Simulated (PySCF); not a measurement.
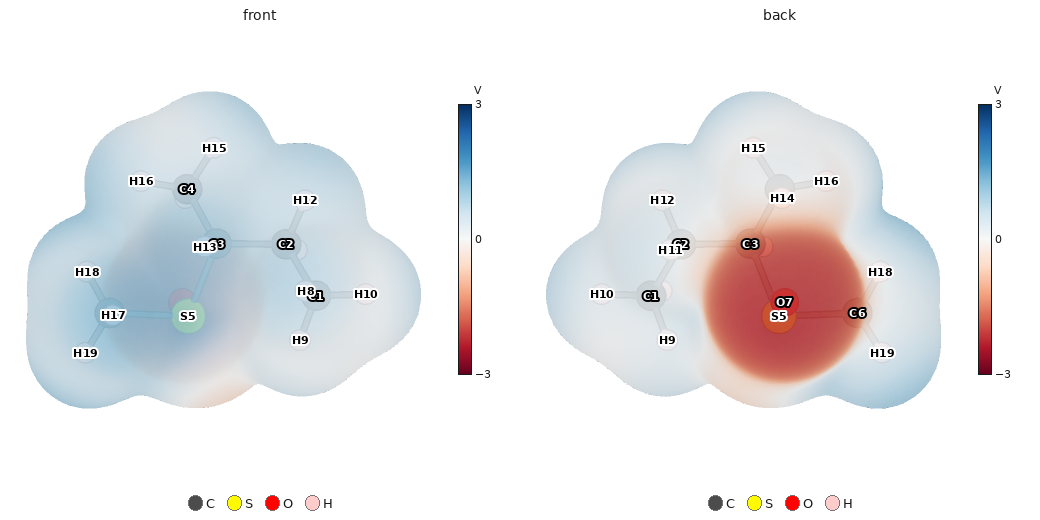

C$_{5}$H$_{12}$OS. The electrostatic potential painted on the density surface at 0.002 e/bohr³, seen from the front and from behind; red is negative and blue positive.

Geometry: GFN2-xTB, NEB image 0 of 0 to 8.

Computed with PySCF 2.14.0, PBE0/pcSseg-1, SCF density, gas phase, non-relativistic.

| atom | x (Å) | y (Å) | z (Å) |
| --- | --- | --- | --- |
| C | -2.2526 | 0.0425 | -0.9052 |
| C | -1.5547 | -0.0655 | 0.4448 |
| C | -0.0856 | 0.3353 | 0.3665 |
| C | 0.5818 | 0.3564 | 1.7258 |
| S | 0.7467 | -0.9618 | -0.7088 |
| C | 2.3243 | -0.0363 | -0.9763 |
| O | 1.0737 | -2.0671 | 0.1938 |
| H | -2.1921 | 1.0605 | -1.2853 |
| H | -1.7935 | -0.6255 | -1.6297 |
| H | -3.3020 | -0.2242 | -0.8097 |
| H | -1.6152 | -1.0927 | 0.8117 |
| H | -2.0651 | 0.5767 | 1.1677 |
| H | 0.0191 | 1.2828 | -0.1644 |
| H | 0.7969 | -0.6701 | 2.0246 |
| H | -0.0714 | 0.8011 | 2.4734 |
| H | 1.5120 | 0.9195 | 1.7102 |
| H | 2.0962 | 0.8865 | -1.4962 |
| H | 2.8112 | 0.1539 | -0.0279 |
| H | 2.9605 | -0.6627 | -1.5929 |

### Describe the electrostatic potential map.

The most negative region (about −2.1 V) lies over O7, the most positive (about +1.2 V) over S5, H13 and H17. O7 is a likely acceptor of a hydrogen bond.

Time and hardware: the PBE0/pcSseg-1 NMR shielding run behind this (19 atoms in its input) took 33 s of wall time on one thread of Arm Neoverse V1, with a peak memory of 0.85 GiB. The host was shared with other jobs, which can slow a run.
